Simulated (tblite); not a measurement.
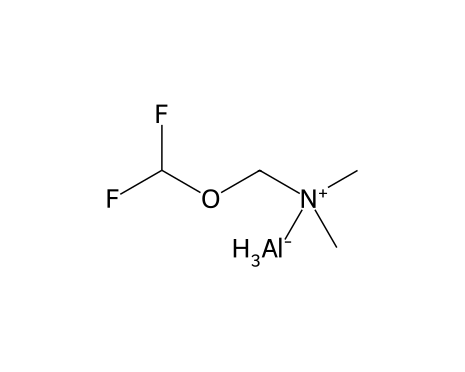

(Drawn from a calculation with tblite.)

2D structure.

Q: Write the SMILES.

A: C[N+](C)([AlH3-])COC(F)F

Q: Give the formula, hydrogens included.

A: C4H12AlF2NO.

Q: An optimisation with GFN2-xTB gave a structure of which point group?

A: C1. Other conformers may differ.

Time and hardware: the GFN2-xTB harmonic vibrations run behind this (21 atoms in its input) needed 0.89 s of wall time on one thread of Arm Neoverse V1, with a peak memory of 0.18 GiB. The host was shared with other jobs.
